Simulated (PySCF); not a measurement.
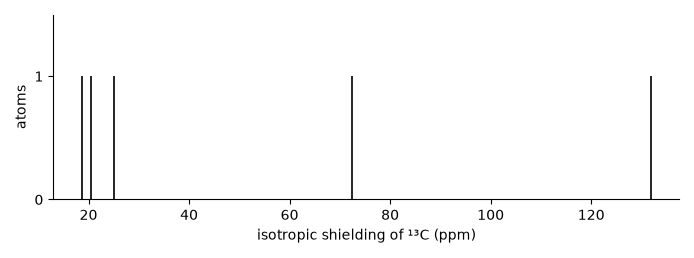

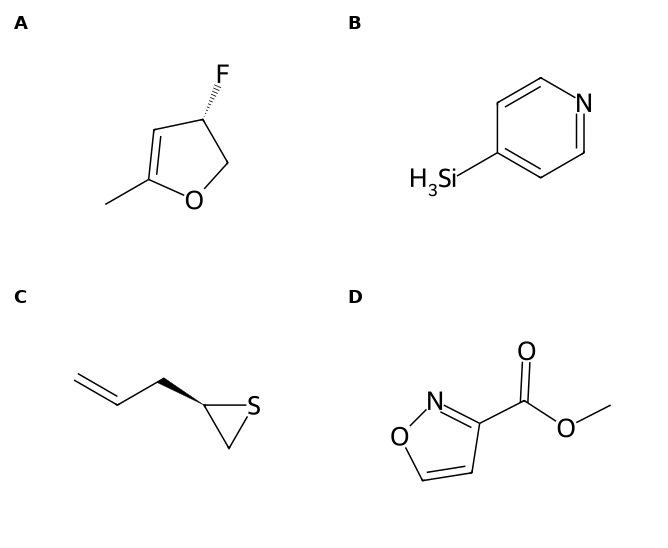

The sticks are computed shieldings of one of the molecules, for one fixed geometry (PBE0-D3(BJ)/def2-SVP) with near-equal lines merged to their mean. Low shielding means a high chemical shift. Method: GIAO PBE0/pcSseg-1 NMR shielding, non-relativistic, gas phase (PySCF 2.14.0).

Question: Which molecule gives this pattern?

Answer: D, `COC(=O)c1ccon1`. Its 5 C atoms give lines at 18.6, 20.5, 25.0, 72.3, 131.9 ppm.

Timing: 4 timed runs behind this (PBE0/pcSseg-1 NMR shielding; inputs of 14 atoms) needed 13 to 34 s of wall time each, on one thread (processor not recorded).
